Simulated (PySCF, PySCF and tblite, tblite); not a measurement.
# trans-2-hexenoic acid (C6H10O2): a path driven as rotation about a bond, and NMR exchange

Aim: the barrier and rate of rotation about a bond in trans-2-hexenoic acid (C6H10O2) (`CCC/C=C/C(=O)O`), and what it does to NMR lines.

Computed with tblite 0.8.0 (tight binding) and PySCF 2.14.0 (DFT, with response routines of our own); each step states its level. Atoms count from 0 throughout.

### Step 1. The molecule as given

18 atoms, charge 0, multiplicity 1; geometry from: force field or distance geometry start.

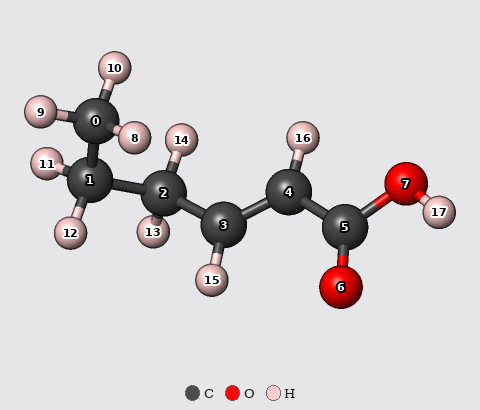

The starting geometry (carbon dark grey, oxygen red, hydrogen pink), atoms numbered.

### Step 2. GFN2-xTB relaxation, start minimum

What the job is given:

```
{"job": {"xc": "GFN2-xTB", "basis": "xTB", "kind": "relax"}, "charge": 0, "multiplicity": 1}
C     -2.129500     0.801200     0.353700
C     -1.954100    -0.688900     0.146100
C     -0.709800    -1.043300    -0.683200
C      0.572500    -0.677200    -0.018000
C      1.467300     0.175500    -0.508500
C      2.708600     0.468600     0.204900
O      3.079200     0.014400     1.268900
O      3.455800     1.359300    -0.478300
H     -1.309700     1.236900     0.929500
H     -3.069600     0.994900     0.908300
H     -2.204300     1.320500    -0.609300
H     -2.842700    -1.097700    -0.342300
H     -1.892700    -1.182800     1.144800
H     -0.711200    -2.120800    -0.878700
H     -0.798900    -0.542700    -1.663800
H      0.773000    -1.174700     0.954300
H      1.314300     0.689500    -1.456000
H      4.243000     1.473700     0.076600
```

The run is started by

```
OMP_NUM_THREADS=1 python ens_run.py task.json out
```

The driver reads the study from task.json and runs its stages one after another.

Log:

```text
step      E/eV     max force
  0    -709.23458    0.972
  1    -709.27560    0.611
  2    -709.28710    0.408
  3    -709.29669    0.229
  4    -709.30168    0.184
  5    -709.30410    0.215
  6    -709.30719    0.107
  7    -709.30898    0.087
  8    -709.30959    0.049
  9    -709.31003    0.044
 10    -709.31034    0.044
 11    -709.31064    0.052
 12    -709.31095    0.043
 13    -709.31133    0.057
 14    -709.31178    0.063
 15    -709.31222    0.049
 16    -709.31256    0.037
 17    -709.31281    0.038
 18    -709.31304    0.037
 19    -709.31325    0.031
 20    -709.31341    0.028
 21    -709.31353    0.029
 22    -709.31365    0.028
 23    -709.31379    0.030
 24    -709.31394    0.027
 25    -709.31405    0.020
 26    -709.31413    0.021
 27    -709.31424    0.023
 28    -709.31437    0.029
 29    -709.31452    0.028
 30    -709.31467    0.032
 31    -709.31483    0.037
 32    -709.31502    0.039
 33    -709.31523    0.035
 34    -709.31541    0.025
 35    -709.31554    0.025
 36    -709.31564    0.024
 37    -709.31575    0.028
 38    -709.31584    0.024
 39    -709.31592    0.020
 40    -709.31600    0.020
 41    -709.31609    0.022
 42    -709.31615    0.021
 43    -709.31620    0.015
 44    -709.31622    0.011
 45    -709.31624    0.010
 46    -709.31625    0.008
 47    -709.31626    0.006
 48    -709.31627    0.005
 49    -709.31627    0.005
 50    -709.31628    0.005
 51    -709.31628    0.005
 52    -709.31629    0.005
 53    -709.31629    0.004
 54    -709.31629    0.005
 55    -709.31630    0.005
 56    -709.31630    0.005
 57    -709.31630    0.005
 58    -709.31631    0.006
 59    -709.31631    0.006
 60    -709.31632    0.006
 61    -709.31632    0.005
 62    -709.31633    0.004
 63    -709.31633    0.005
 64    -709.31633    0.006
 65    -709.31634    0.006
 66    -709.31634    0.005
 67    -709.31635    0.006
 68    -709.31635    0.009
 69    -709.31636    0.007
 70    -709.31637    0.005
 71    -709.31637    0.005
 72    -709.31637    0.006
 73    -709.31638    0.006
 74    -709.31638    0.005
 75    -709.31638    0.003
 76    -709.31638    0.005
 77    -709.31639    0.007
 78    -709.31639    0.007
 79    -709.31640    0.006
 80    -709.31640    0.007
 81    -709.31641    0.006
 82    -709.31642    0.007
 83    -709.31643    0.007
 84    -709.31643    0.007
 85    -709.31644    0.007
 86    -709.31645    0.010
 87    -709.31646    0.009
 88    -709.31646    0.004
 89    -709.31647    0.004
 90    -709.31647    0.004
 91    -709.31647    0.005
 92    -709.31647    0.004
 93    -709.31647    0.002
```

The energy fell by 0.082 eV, and the atoms moved 0.07 Å (root mean square).

### Step 3. Relaxed scan, rotation

What the job is given:

```
{"job": {"xc": "GFN2-xTB", "basis": "xTB", "coordinate": [["t", [4, 5, 7, 17], 0.5], ["t", [6, 5, 7, 17], 0.5]], "kind": "drive"}, "charge": 0, "multiplicity": 1}
C     -2.096469     0.787228     0.377573
C     -1.957255    -0.712502     0.149922
C     -0.733566    -1.040838    -0.714209
C      0.529964    -0.656322    -0.032218
C      1.456232     0.158927    -0.531547
C      2.670986     0.484913     0.223349
O      2.953598     0.079100     1.324216
O      3.476058     1.320302    -0.458448
H     -1.218280     1.177469     0.886920
H     -2.972328     1.000546     0.985696
H     -2.201878     1.309032    -0.571134
H     -2.852947    -1.091818    -0.346072
H     -1.865981    -1.220618     1.111863
H     -0.713378    -2.119670    -0.895245
H     -0.812258    -0.532731    -1.676995
H      0.692097    -1.073038     0.954445
H      1.368906     0.618690    -1.504150
H      4.267742     1.517649     0.065232
```

Log:

```text
point  coordinate     E/eV
  0    104.400     -709.28266
  1    119.000     -709.19065
  2    133.800     -709.06426
  3    148.900     -708.92592
  4    164.200     -708.81327
  5    179.800     -708.75478
  6    195.300     -708.76200
  7    210.600     -708.81920
  8    225.700     -708.89949
  9    240.500     -708.97282
 10    255.300     -709.02319
 11    270.000     -709.03904
```

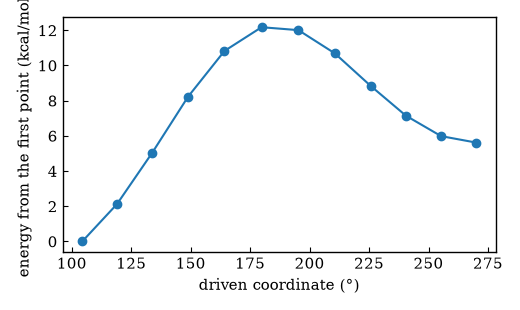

Energy along the scan.

### Step 4. Nudged elastic band, leg 1

Changed since step 3:

```diff
@@ -1,2 +1,2 @@
-{"job": {"xc": "GFN2-xTB", "basis": "xTB", "coordinate": [["t", [4, 5, 7, 17], 0.5], ["t", [6, 5, 7, 17], 0.5]], "kind": "drive"}, "charge": 0, "multiplicity": 1}
+{"job": {"xc": "GFN2-xTB", "basis": "xTB", "kind": "neb"}, "charge": 0, "multiplicity": 1}
 C     -2.096469     0.787228     0.377573
```

Log:

```text
image   E - E0 / eV
  0       0.0000
  1       0.0852
  2       0.4091
  3       0.5658
  4       0.4156
  5       0.2824
  6       0.2725
```

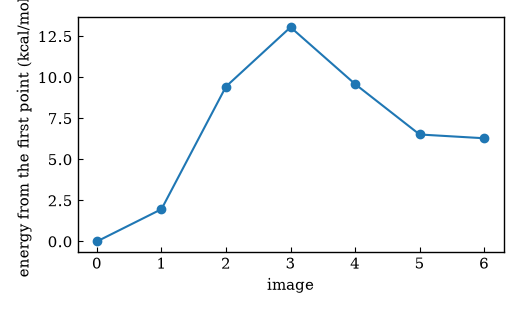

Energy along the band.

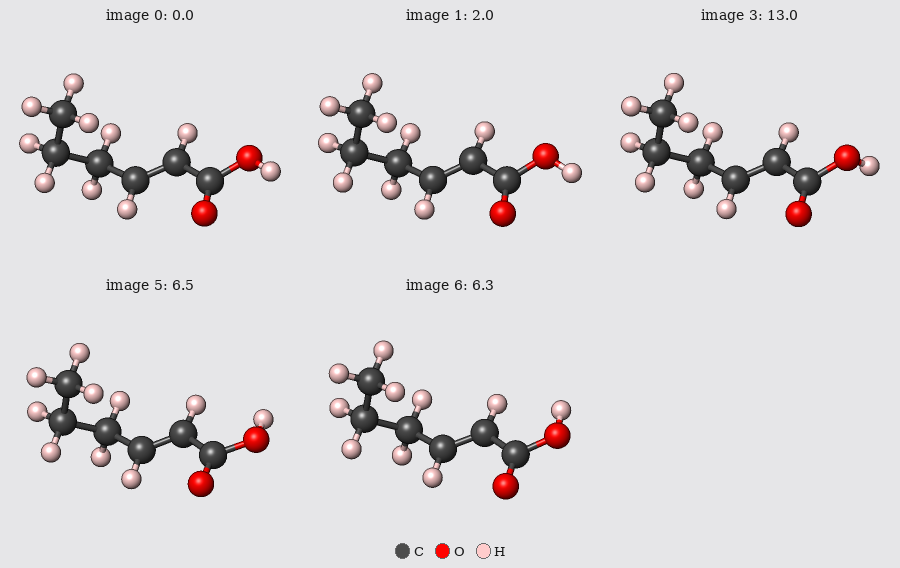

Images along the band, with energies in kcal/mol.

### Step 5. Saddle search, leg 1

What the job is given:

```
{"job": {"xc": "GFN2-xTB", "basis": "xTB", "kind": "saddle"}, "charge": 0, "multiplicity": 1}
C     -2.090961     0.775027     0.395685
C     -1.932314    -0.721012     0.156920
C     -0.687863    -1.026000    -0.687868
C      0.549679    -0.638397     0.035500
C      1.484378     0.208447    -0.397397
C      2.632507     0.542543     0.455725
O      2.831309     0.087281     1.547532
O      3.463333     1.508995    -0.072275
H     -1.226306     1.169970     0.924159
H     -2.979319     0.975307     0.989683
H     -2.184419     1.304155    -0.550184
H     -2.814085    -1.106171    -0.359087
H     -1.851835    -1.237758     1.115307
H     -0.654601    -2.102512    -0.880865
H     -0.752261    -0.504859    -1.644764
H      0.686723    -1.076943     1.016830
H      1.425483     0.702666    -1.356540
H      4.100551     1.139261    -0.688362
```

Log:

```text
step      E/eV     max force
  0    -708.75071   0.0476
  1    -708.75189   0.1002
  2    -708.75191   0.0356
  3    -708.75216   0.0285
  4    -708.75217   0.0037
lowest wavenumbers (cm-1): -575.7 33.7 67.3 112.8 124.7 177.8
```

Point group C1; 1 imaginary mode, 576i cm⁻¹, carried by H17. Steps downhill from it reached both ends.

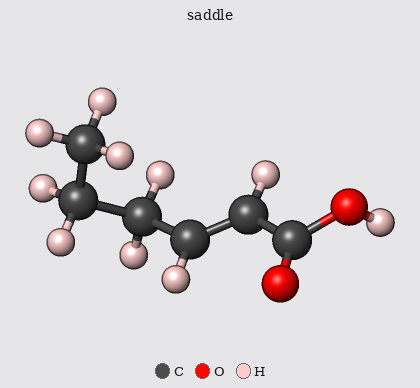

The saddle point.

### Step 6. Shieldings, start: PBE0/pcSseg-1

What the job is given:

```
{"job": {"kind": "nmr", "xc": "PBE0", "basis": "pcSseg-1", "pop": false}, "charge": 0, "multiplicity": 1}
C     -2.096469     0.787228     0.377573
C     -1.957255    -0.712502     0.149922
C     -0.733566    -1.040838    -0.714209
C      0.529964    -0.656322    -0.032218
C      1.456232     0.158927    -0.531547
C      2.670986     0.484913     0.223349
O      2.953598     0.079100     1.324216
O      3.476058     1.320302    -0.458448
H     -1.218280     1.177469     0.886920
H     -2.972328     1.000546     0.985696
H     -2.201878     1.309032    -0.571134
H     -2.852947    -1.091818    -0.346072
H     -1.865981    -1.220618     1.111863
H     -0.713378    -2.119670    -0.895245
H     -0.812258    -0.532731    -1.676995
H      0.692097    -1.073038     0.954445
H      1.368906     0.618690    -1.504150
H      4.267742     1.517649     0.065232
```

Log:

```text
coarse grid: 14888 points
cycle   1  E = -384.3881029677  dE =  1.139e+00  |g| = 9.424e-01  |ddm| = 3.702e+00
cycle   2  E = -384.0770254596  dE =  3.111e-01  |g| = 1.605e+00  |ddm| = 2.087e+00
cycle   3  E = -384.5411429493  dE = -4.641e-01  |g| = 3.116e-01  |ddm| = 1.544e+00
cycle   4  E = -384.5591631913  dE = -1.802e-02  |g| = 7.319e-02  |ddm| = 2.517e-01
cycle   5  E = -384.5599562209  dE = -7.930e-04  |g| = 2.460e-02  |ddm| = 5.527e-02
cycle   6  E = -384.5600928032  dE = -1.366e-04  |g| = 4.776e-03  |ddm| = 2.301e-02
cycle   7  E = -384.5600974715  dE = -4.668e-06  |g| = 1.402e-03  |ddm| = 4.698e-03
final grid: 143384 points
cycle   8  E = -384.6289137655  dE = -3.322e-05  |g| = 1.337e-02  |ddm| = 3.325e-02
cycle   9  E = -384.6288605190  dE =  5.325e-05  |g| = 2.131e-02  |ddm| = 2.730e-02
cycle  10  E = -384.6289495215  dE = -8.900e-05  |g| = 3.085e-03  |ddm| = 1.811e-02
cycle  11  E = -384.6289513168  dE = -1.795e-06  |g| = 4.595e-04  |ddm| = 2.287e-03
cycle  12  E = -384.6289513501  dE = -3.330e-08  |g| = 1.819e-04  |ddm| = 4.137e-04
cycle  13  E = -384.6289513568  dE = -6.671e-09  |g| = 4.962e-05  |ddm| = 1.601e-04
cycle  14  E = -384.6289513573  dE = -5.291e-10  |g| = 1.947e-05  |ddm| = 5.162e-05
converged SCF energy = -384.6289513573

GIAO shielding tensors (ppm)
atom      isotropic    diamagn.    paramagn.     s11        s22        s33       span
  0 C      171.211     248.426     -77.215    159.643    169.784    184.206     24.562
  1 C      161.850     248.435     -86.585    157.033    159.304    169.214     12.182
  2 C      147.475     248.431    -100.956    132.569    151.166    158.690     26.121
  3 C       22.332     258.672    -236.340   -100.076     10.731    156.340    256.416
  4 C       59.605     255.280    -195.676    -44.439     88.100    135.153    179.591
  5 C       16.286     248.913    -232.628    -83.393     56.209     76.041    159.434
  6 O      -67.747     404.516    -472.264   -285.072   -208.864    290.693    575.765
  7 O      125.874     388.252    -262.378    -13.757    140.026    251.353    265.110
  8 H       30.699      32.005      -1.306     25.909     30.922     35.266      9.357
  9 H       30.589      28.657       1.932     26.065     27.717     37.984     11.919
 10 H       31.117      30.774       0.344     27.376     28.879     37.097      9.720
 11 H       30.028      29.625       0.402     25.404     28.158     36.522     11.118
 12 H       30.189      31.311      -1.123     26.159     28.444     35.963      9.804
 13 H       28.998      30.223      -1.226     24.713     27.359     34.921     10.208
 14 H       29.625      32.472      -2.847     26.005     29.269     33.603      7.598
 15 H       24.333      33.908      -9.575     20.369     23.901     28.729      8.360
 16 H       25.643      33.162      -7.519     22.902     23.705     30.323      7.420
 17 H       25.785      27.605      -1.820     20.855     22.921     33.579     12.724
```

Run time: 38 s. Hardware: 1 thread of Arm Neoverse N1, shared host; peak memory 0.84 GiB.

In short: HOMO -7.86 eV, LUMO -1.21 eV; dipole 1.96 D.

(Part 1 of 2 ends here.)
